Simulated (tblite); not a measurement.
**C$_{4}$H$_{8}$OSi: geometry relaxation**

C$_{4}$H$_{8}$OSi, computed with GFN2-xTB geometry optimisation, gas phase (tblite 0.8.0).

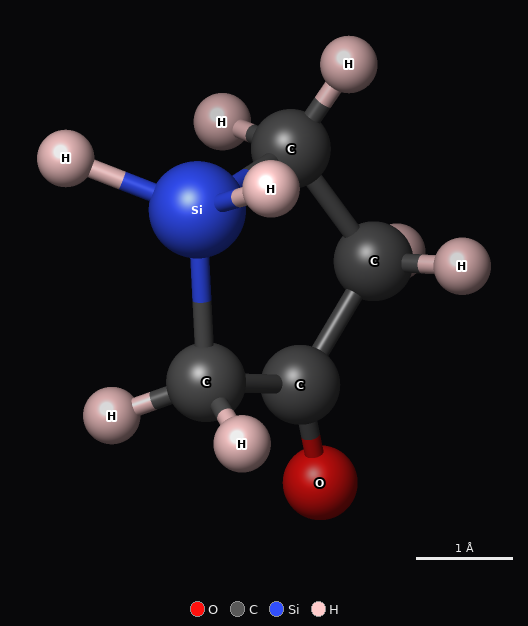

**Figure 1.** The starting structure (ball-and-stick view, seen at a tilt).

The input:
```
{"job": {"xc": "GFN2-xTB", "basis": "xTB", "kind": "relax"}, "charge": 0, "multiplicity": 1}
O      2.540000     0.486300    -0.334800
C      1.318200     0.294100    -0.243700
C      0.725500    -1.103600    -0.392200
C     -0.608900    -1.133300     0.367900
Si    -1.333100     0.600000     0.237200
C      0.331900     1.430700    -0.030600
H      1.407200    -1.858200    -0.023800
H      0.555500    -1.263800    -1.461600
H     -1.275100    -1.912700    -0.014300
H     -0.419500    -1.354700     1.438100
H     -2.023200     1.031300     1.470100
H     -2.181100     0.711100    -0.983200
H      0.627900     2.003200     0.866200
H      0.334000     2.069100    -0.917500
```

The first line tells a small driver script what to run in tblite; the rest is the geometry in Å.

Machine: 1 CPU thread, shared host.

Launched with:
```bash
OMP_NUM_THREADS=1 python <driver script> task.json out
```

Log:
```
step      E/eV     max force
  0    -501.15355    2.727
  1    -501.18716    3.297
  2    -501.25307    0.394
  3    -501.26378    0.333
  4    -501.28116    0.213
  5    -501.28329    0.167
  6    -501.28836    0.129
  7    -501.29015    0.120
  8    -501.29193    0.115
  9    -501.29267    0.075
 10    -501.29316    0.068
 11    -501.29349    0.065
 12    -501.29378    0.040
 13    -501.29396    0.036
 14    -501.29409    0.032
 15    -501.29420    0.036
 16    -501.29431    0.026
 17    -501.29439    0.021
 18    -501.29445    0.023
 19    -501.29450    0.022
 20    -501.29455    0.027
 21    -501.29463    0.036
 22    -501.29472    0.037
 23    -501.29484    0.029
 24    -501.29500    0.034
 25    -501.29522    0.047
 26    -501.29552    0.077
 27    -501.29591    0.093
 28    -501.29640    0.081
 29    -501.29698    0.085
 30    -501.29765    0.085
 31    -501.29840    0.091
 32    -501.29935    0.121
 33    -501.30044    0.097
 34    -501.30128    0.093
 35    -501.30092    0.330
 36    -501.30230    0.075
 37    -501.30269    0.058
 38    -501.30339    0.075
 39    -501.30364    0.049
 40    -501.30390    0.045
 41    -501.30414    0.033
 42    -501.30447    0.039
 43    -501.30479    0.067
 44    -501.30502    0.042
 45    -501.30525    0.043
 46    -501.30546    0.045
 47    -501.30584    0.054
 48    -501.30633    0.066
 49    -501.30702    0.079
 50    -501.30773    0.071
 51    -501.30843    0.067
 52    -501.30901    0.052
 53    -501.30942    0.049
 54    -501.30977    0.051
 55    -501.31022    0.047
 56    -501.31080    0.070
 57    -501.31137    0.078
 58    -501.31184    0.051
 59    -501.31229    0.048
 60    -501.31284    0.064
 61    -501.31361    0.078
 62    -501.31466    0.072
 63    -501.31547    0.075
 64    -501.31598    0.076
 65    -501.31643    0.089
 66    -501.31693    0.089
 67    -501.31741    0.074
 68    -501.31780    0.063
 69    -501.31804    0.063
 70    -501.31818    0.043
 71    -501.31832    0.027
 72    -501.31841    0.016
 73    -501.31844    0.015
 74    -501.31846    0.013
 75    -501.31848    0.010
 76    -501.31850    0.007
 77    -501.31850    0.006
 78    -501.31851    0.005
 79    -501.31851    0.005
 80    -501.31852    0.004
 81    -501.31852    0.004
 82    -501.31852    0.004
 83    -501.31852    0.003
```

Trajectory as extended XYZ (Å, eV, eV/Å), 8 of the 12 frames kept, from step=0 to step=83:
```
14
Properties=species:S:1:pos:R:3:forces:R:3 step=0 energy=-501.15355
O     2.5400    0.4863   -0.3348   -2.4090  -0.3000   0.2540
C     1.3182    0.2941   -0.2437    2.6820   0.2440  -0.4310
C     0.7255   -1.1036   -0.3922   -0.6810   0.8030   0.3460
C    -0.6089   -1.1333    0.3679    0.0840  -0.5540   0.3920
Si   -1.3331    0.6000    0.2372   -0.9430   0.2220  -0.1940
C     0.3319    1.4307   -0.0306    0.1240  -0.3350   0.2730
H     1.4072   -1.8582   -0.0238    0.2780  -0.0810  -0.0550
H     0.5555   -1.2638   -1.4616    0.0580   0.0090   0.0830
H    -1.2751   -1.9127   -0.0143    0.2180   0.0440   0.1240
H    -0.4195   -1.3547    1.4381   -0.0510  -0.0550  -0.5510
H    -2.0232    1.0313    1.4701    0.0850  -0.0580  -0.2660
H    -2.1811    0.7111   -0.9832    0.1400   0.0290   0.3660
H     0.6279    2.0032    0.8662    0.1390  -0.0440  -0.6580
H     0.3340    2.0691   -0.9175    0.2750   0.0760   0.3160
14
Properties=species:S:1:pos:R:3:forces:R:3 step=15 energy=-501.29420
O     2.5243    0.4867   -0.3271    0.0180  -0.0020   0.0130
C     1.3386    0.2936   -0.2441    0.0160  -0.0030  -0.0060
C     0.7099   -1.0772   -0.3681    0.0070  -0.0130  -0.0040
C    -0.6161   -1.1496    0.3841   -0.0060   0.0060   0.0070
Si   -1.3637    0.5952    0.2272   -0.0360  -0.0030  -0.0040
C     0.3322    1.4059   -0.0330   -0.0080  -0.0050   0.0020
H     1.4233   -1.8365   -0.0440    0.0120  -0.0200  -0.0030
H     0.5389   -1.2305   -1.4380   -0.0040   0.0130  -0.0130
H    -1.2392   -1.9494   -0.0108   -0.0050   0.0060  -0.0070
H    -0.4287   -1.3886    1.4314    0.0110   0.0020   0.0090
H    -2.0514    1.0429    1.4370   -0.0020   0.0080   0.0080
H    -2.2221    0.7325   -0.9532   -0.0010  -0.0020   0.0040
H     0.6701    2.0049    0.8129   -0.0030   0.0180   0.0010
H     0.3832    2.0697   -0.8965    0.0010  -0.0040  -0.0060
14
Properties=species:S:1:pos:R:3:forces:R:3 step=22 energy=-501.29472
O     2.5281    0.4846   -0.3159    0.0010   0.0080   0.0110
C     1.3420    0.2917   -0.2403    0.0030  -0.0030   0.0370
C     0.7125   -1.0785   -0.3689   -0.0110   0.0070  -0.0110
C    -0.6135   -1.1483    0.3849   -0.0020  -0.0110   0.0020
Si   -1.3660    0.5951    0.2288   -0.0030  -0.0020  -0.0100
C     0.3319    1.4033   -0.0333    0.0090  -0.0010  -0.0080
H     1.4243   -1.8445   -0.0530   -0.0160   0.0210  -0.0050
H     0.5369   -1.2212   -1.4395   -0.0030  -0.0040  -0.0170
H    -1.2380   -1.9461   -0.0111   -0.0070  -0.0110  -0.0010
H    -0.4245   -1.3886    1.4316    0.0040   0.0020   0.0090
H    -2.0546    1.0481    1.4370    0.0090  -0.0030   0.0010
H    -2.2286    0.7320   -0.9498    0.0130  -0.0060   0.0120
H     0.6658    2.0110    0.8083    0.0070   0.0000  -0.0040
H     0.3830    2.0610   -0.9010   -0.0040   0.0040  -0.0170
14
Properties=species:S:1:pos:R:3:forces:R:3 step=37 energy=-501.30269
O     2.5324    0.4361    0.0056   -0.0280   0.0030   0.0180
C     1.3480    0.2792   -0.1408    0.0060   0.0130  -0.0310
C     0.6976   -1.0585   -0.4211   -0.0050   0.0040   0.0160
C    -0.5996   -1.1549    0.3814   -0.0020  -0.0100   0.0280
Si   -1.3556    0.5900    0.2542    0.0060  -0.0090   0.0080
C     0.3347    1.4025   -0.0673   -0.0090   0.0020  -0.0120
H     1.3913   -1.8718   -0.2017    0.0110   0.0110  -0.0140
H     0.4737   -1.0808   -1.4922    0.0130  -0.0160   0.0220
H    -1.2288   -1.9637    0.0153   -0.0060   0.0250  -0.0520
H    -0.3605   -1.3954    1.4173    0.0090   0.0050   0.0340
H    -2.0053    1.0722    1.4713    0.0080  -0.0240   0.0110
H    -2.2511    0.6864   -0.9021   -0.0090   0.0380  -0.0090
H     0.6552    2.1285    0.6797    0.0060  -0.0170  -0.0060
H     0.3673    1.9297   -1.0220   -0.0010  -0.0240  -0.0130
14
Properties=species:S:1:pos:R:3:forces:R:3 step=45 energy=-501.30525
O     2.5163    0.4273    0.1197    0.0410  -0.0120  -0.0030
C     1.3455    0.2786   -0.1128   -0.0320  -0.0170   0.0030
C     0.6978   -1.0508   -0.4323   -0.0120  -0.0150   0.0060
C    -0.5919   -1.1564    0.3829   -0.0150  -0.0050  -0.0100
Si   -1.3511    0.5878    0.2637    0.0110   0.0210   0.0080
C     0.3334    1.4013   -0.0891   -0.0060  -0.0020   0.0020
H     1.3904   -1.8720   -0.2441    0.0150  -0.0010   0.0230
H     0.4546   -1.0472   -1.4983    0.0280  -0.0010  -0.0090
H    -1.2266   -1.9560    0.0073    0.0040  -0.0170  -0.0190
H    -0.3467   -1.4056    1.4162   -0.0040   0.0030  -0.0080
H    -1.9802    1.0569    1.4955   -0.0010  -0.0030   0.0160
H    -2.2570    0.7019   -0.8842   -0.0090   0.0130   0.0160
H     0.6560    2.1582    0.6241   -0.0120   0.0270  -0.0130
H     0.3590    1.8753   -1.0707   -0.0090   0.0100  -0.0110
14
Properties=species:S:1:pos:R:3:forces:R:3 step=60 energy=-501.31284
O     2.4974    0.4347    0.2319    0.0570  -0.0150   0.0130
C     1.3443    0.2835   -0.0750   -0.0260   0.0370  -0.0070
C     0.7172   -1.0499   -0.4215    0.0130   0.0190   0.0140
C    -0.6036   -1.1609    0.3404   -0.0330   0.0070  -0.0030
Si   -1.3443    0.5983    0.2933    0.0030  -0.0160   0.0330
C     0.3314    1.4014   -0.1273   -0.0610   0.0050  -0.0170
H     1.4039   -1.8647   -0.1919    0.0310  -0.0170   0.0070
H     0.5272   -1.0573   -1.4981    0.0070   0.0100   0.0030
H    -1.2293   -1.9416   -0.0860   -0.0350   0.0020  -0.0170
H    -0.3992   -1.4503    1.3726    0.0020  -0.0110  -0.0170
H    -1.9021    1.0014    1.5828    0.0160   0.0340   0.0030
H    -2.3144    0.8006   -0.7880    0.0060  -0.0300   0.0130
H     0.6538    2.2330    0.4976   -0.0080  -0.0400  -0.0040
H     0.3170    1.7712   -1.1532    0.0300   0.0160  -0.0220
14
Properties=species:S:1:pos:R:3:forces:R:3 step=67 energy=-501.31741
O     2.4873    0.4543    0.2875   -0.0470   0.0090  -0.0110
C     1.3442    0.2940   -0.0538   -0.0050  -0.0290   0.0110
C     0.7344   -1.0475   -0.4013   -0.0090  -0.0090  -0.0030
C    -0.6197   -1.1636    0.3049    0.0270  -0.0120   0.0140
Si   -1.3393    0.6065    0.3208   -0.0020  -0.0700  -0.0240
C     0.3224    1.3990   -0.1603    0.0370  -0.0170  -0.0020
H     1.4174   -1.8573   -0.1395   -0.0070   0.0120   0.0180
H     0.5929   -1.0640   -1.4845   -0.0170  -0.0050  -0.0250
H    -1.2461   -1.9116   -0.1789    0.0090   0.0350  -0.0010
H    -0.4572   -1.5058    1.3274   -0.0050  -0.0240   0.0090
H    -1.8150    1.0153    1.6414    0.0020   0.0160   0.0020
H    -2.3665    0.8087   -0.7055    0.0110   0.0110   0.0100
H     0.6435    2.2569    0.4232    0.0010   0.0660   0.0270
H     0.3011    1.7146   -1.2035    0.0060   0.0160  -0.0250
14
Properties=species:S:1:pos:R:3:forces:R:3 step=83 energy=-501.31852
O     2.4772    0.4597    0.3123    0.0010   0.0010   0.0000
C     1.3404    0.2971   -0.0475   -0.0010  -0.0010   0.0000
C     0.7381   -1.0478   -0.3972    0.0000   0.0000   0.0000
C    -0.6208   -1.1681    0.2983   -0.0010  -0.0010   0.0000
Si   -1.3340    0.6039    0.3287    0.0000  -0.0030   0.0010
C     0.3210    1.4009   -0.1723    0.0020  -0.0010   0.0000
H     1.4223   -1.8518   -0.1224    0.0010   0.0010  -0.0010
H     0.6045   -1.0713   -1.4818    0.0010   0.0010   0.0000
H    -1.2493   -1.8981   -0.2084    0.0000   0.0000   0.0000
H    -0.4730   -1.5347    1.3146    0.0000   0.0000   0.0000
H    -1.7844    1.0195    1.6565   -0.0010   0.0010   0.0000
H    -2.3754    0.8188   -0.6793    0.0000   0.0000   0.0000
H     0.6369    2.2723    0.3974    0.0010   0.0000  -0.0020
H     0.2957    1.6990   -1.2212   -0.0010   0.0000   0.0010
```

Key numbers:

```csv
quantity,value
outcome,converged
total energy,−501.3185 eV
wall time,0.57 s
peak memory,0.18 GiB
```

Hardware: one thread of Intel Xeon Platinum 8488C. The machine was shared with other jobs.
